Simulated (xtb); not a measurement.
## Energy and gradient calculation of C$_{4}$H$_{6}$Se

The run: energy and gradient calculation of C$_{4}$H$_{6}$Se, SMILES C#CC[Se]C. Method and program: GFN-FF (xtb 6.7.1).

The geometry comes from this level: GFN2-xTB.

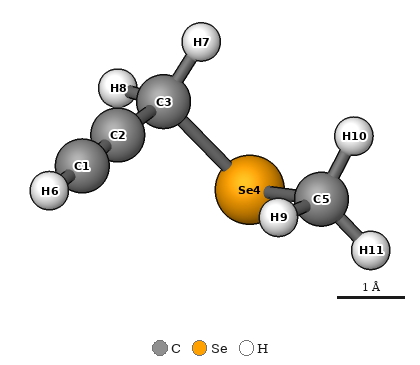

**Figure 1.** The structure (ball-and-stick view, seen at a tilt; atoms are numbered from 1 in the order of the input). Bond lengths as drawn: C–C 1.20 to 1.43 Å, C–H 1.05 to 1.09 Å and C–Se 1.95 to 1.99 Å.

**The input (input.xyz)**
```
11
start
C     -2.070200     1.010420     0.041400
C     -1.059380     0.814990    -0.571940
C      0.163780     0.522710    -1.261720
Se     0.825300    -1.307650    -0.831660
C      1.007740    -1.035340     1.091290
H     -2.961730     1.218790     0.553490
H      0.954830     1.221940    -0.976850
H      0.021060     0.538040    -2.344170
H      0.049380    -0.705240     1.485750
H      1.778940    -0.291810     1.282010
H      1.290290    -1.986860     1.532390
```

Machine: 1 thread of Intel Xeon (Granite Rapids), 128 GiB of memory available, shared host.

Run as:
```bash
xtb input.xyz --grad --gfnff | tee out.txt
```

**The program's output**
```
* xtb version 6.7.1
   ID    Z sym.   atoms
    1    6 C      1-3, 5
    2   34 Se     4
    3    1 H      6-11

           -------------------------------------------------
          |                Calculation Setup                |
           -------------------------------------------------

          program call               : xtb input.xyz --grad --gfnff
          coordinate file            : input.xyz
          omp threads                :                     1

          ==================== Thresholds ====================
          CN  :   150.00000
          rep :   500.00000
          disp:  2500.00000
          HB1 :   250.00000
          HB2 :   450.00000

          Pauling EN used:
          Z : 1  EN :  2.20
          Z : 6  EN :  2.55
          Z :34  EN :  2.55
          electric field strengths (au): 0.000

           -------------------------------------------------
          |           Force Field Initialization            |
           -------------------------------------------------

          distances ...
          ----------------------------------------
          generating topology and atomic info file ...
          pair mat ...
          computing topology distances matrix with Floyd-Warshall algo ...
          making topology EEQ charges ...
          #fragments for EEQ constrain: 1
          ----------------------------------------
          generating topology and atomic info file ...
          pair mat ...
          computing topology distances matrix with Floyd-Warshall algo ...
          making topology EEQ charges ...
          #fragments for EEQ constrain: 1
          rings ...
          # BATM   46
          # H in HB   1

  atom   neighbors  erfCN metchar sp-hybrid imet pi  qest     coordinates
    1  C       2    1.92   0.00         1    0    1  -0.049   -3.912111    1.909417    0.078235
    2  C       2    1.97   0.00         1    0    1  -0.026   -2.001938    1.540108   -1.080810
    3  C       4    3.48   0.00         3    0    0  -0.017    0.309499    0.987779   -2.384305
    4  Se      2    1.94   0.00         3    0    0  -0.103    1.559591   -2.471100   -1.571610
    5  C       4    3.48   0.00         3    0    0  -0.043    1.904353   -1.956509    2.062239
    6  H       1    0.98   0.00         0    0    0   0.048   -5.596859    2.303179    1.045945
    7  H       1    0.97   0.00         0    0    0   0.038    1.804367    2.309132   -1.845979
    8  H       1    0.97   0.00         0    0    0   0.038    0.039798    1.016748   -4.429839
    9  H       1    0.97   0.00         0    0    0   0.038    0.093315   -1.332710    2.807661
   10  H       1    0.97   0.00         0    0    0   0.038    3.361709   -0.551441    2.422648
   11  H       1    0.97   0.00         0    0    0   0.038    2.438295   -3.754621    2.895797

          #atoms :   11
          #bonds :   10
          #angl  :   15
          #tors  :   6
          #nmol  :   1
          #optfrag :   1
           -------------------------------------------------
          |                   G F N - F F                   |
          |          A general generic force-field          |
          |                  Version 1.0.3                  |
           -------------------------------------------------
          Number of HB bonds (bound hydrogen)     12
          Number of HB bonds (unbound hydrogen)   6
          Number of XB bonds                      0

 E+G (total)                   0 d,  0 h,  0 min,  0.000 sec
 distance/D3 list               ...        0 min,  0.000 sec (  1.022%)
 non bonded repulsion           ...        0 min,  0.000 sec ( 18.658%)
 dCN                            ...        0 min,  0.000 sec (  4.366%)
 EEQ energy and q               ...        0 min,  0.000 sec (  8.027%)
 D3                             ...        0 min,  0.000 sec ( 14.075%)
 EEQ gradient                   ...        0 min,  0.000 sec (  3.148%)
 bonds                          ...        0 min,  0.000 sec (  9.861%)
 bend and torsion               ...        0 min,  0.000 sec ( 12.742%)
 bonded ATM                     ...        0 min,  0.000 sec (  7.069%)
 HB/XB (incl list setup)        ...        0 min,  0.000 sec ( 15.385%)

         :::::::::::::::::::::::::::::::::::::::::::::::::::::
         ::                     SUMMARY                     ::
         :::::::::::::::::::::::::::::::::::::::::::::::::::::
         :: total energy              -1.797388098649 Eh    ::
         :: gradient norm              0.059316230479 Eh/a0 ::
         ::.................................................::
         :: bond energy               -1.882056533422 Eh    ::
         :: angle energy               0.001060983695 Eh    ::
         :: torsion energy             0.000020612204 Eh    ::
         :: repulsion energy           0.095903623546 Eh    ::
         :: electrostat energy        -0.006721697605 Eh    ::
         :: dispersion energy         -0.005623180464 Eh    ::
         :: HB energy                 -0.000000000061 Eh    ::
         :: XB energy                  0.000000000000 Eh    ::
         :: bonded atm energy          0.000028093458 Eh    ::
         :: external energy            0.000000000000 Eh    ::
         :: add. restraining           0.000000000000 Eh    ::
         :: total charge               0.000000000000 e     ::
         :::::::::::::::::::::::::::::::::::::::::::::::::::::

           -------------------------------------------------
          |                Property Printout                |
           -------------------------------------------------

molecular dipole:
                 x           y           z       tot (Debye)
 q only:        0.004       0.254       0.294       0.987

           -------------------------------------------------
          | TOTAL ENERGY               -1.797388098649 Eh   |
          | GRADIENT NORM               0.059316230479 Eh/α |
           -------------------------------------------------
########################################################################
[WARNING] Runtime exception occurred
-1- gfnff_setup: Could not read topology file.
########################################################################

------------------------------------------------------------------------
------------------------------------------------------------------------
 total:
 *  cpu-time:     0 d,  0 h,  0 min,  0.002 sec
 * ratio c/w:     0.999 speedup
 SCF:
 *  cpu-time:     0 d,  0 h,  0 min,  0.000 sec
 * ratio c/w:     0.994 speedup
```

**Key numbers**

```csv
quantity,value
outcome,converged
total energy,−1.797388 hartree
dispersion energy,−0.005623 hartree
largest force,2.315 eV/Å
dipole moment,0.99 D
peak memory,0.068 GiB
```
